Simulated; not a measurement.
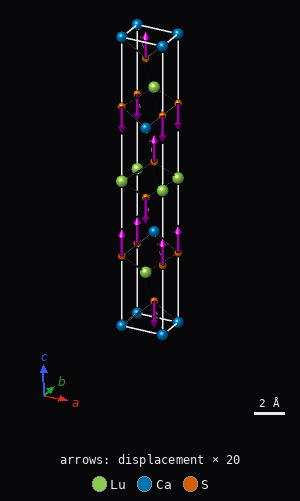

This is a relaxation of crystalline CaLuS$_{2}$ (a generated structure, set up in R-3m). The starting structure is drawn; purple arrows show the displacements (the part carried along by the change of the cell is left out), 20 times their true length.

A ball-and-stick model of the conventional cell (3 times the calculation's cell), seen slightly off an axis. Lengths and directions refer to the drawn axes.

The start is a swapped structure.

The calculation used an electronic-structure code, DFT, PAW plane waves, PBE. (plane-wave cutoff 420 eV; k-point mesh 7 × 7 × 7; occupations fermi dirac; smearing width 0.022 eV; no spin polarisation; cell and atoms relaxed; at most 40 steps)

What did the optimiser do to the structure, and how much energy did it gain?

Answer. After 3 accepted moves (4 points after the start) the energy has fallen by 19.2 meV per atom. With the target pressure of 5 GPa, the enthalpy E + pV changes by −106 meV per atom. Largest force component: 0.56 eV/Å at the start, 0.0036 eV/Å at the end. Pressure: −4.00 GPa at the start and 4.96 GPa at the end. The SCF was repeated once at an unchanged geometry on a basis and grid sized afresh for the cell, which shifted the energy by 0.3 meV per atom at most. The largest moves relative to the cell, 0.099 Å, are those of S atoms. Lu and Ca stay in place. The volume changes by −12.3 %, with a = b 3.949 → 3.808 Å (−3.6 %), c 20.144 → 19.003 Å (−5.7 %). Among the contacts that change: Ca–S 2.936 → 2.747 Å, Lu–S 2.733 → 2.673 Å. Among the angles between lasting bonds that change: Lu–S–Ca 174.4° → 177.8°, S–Ca–S 84.5° → 87.8°, Ca–S–Ca 84.5° → 87.8°. The space group stays R-3m (No. 166).

Timing: the run behind this (4 atoms in its input) took 41 s of wall time on 2 threads of Arm Neoverse V1. Command: `dft run input.yaml --threads 2 --pin off --max-ram 3584MiB --backend cpu --events-out ev --progress --plain --runs-dir out`. The host was shared with other jobs. The program was a development build.
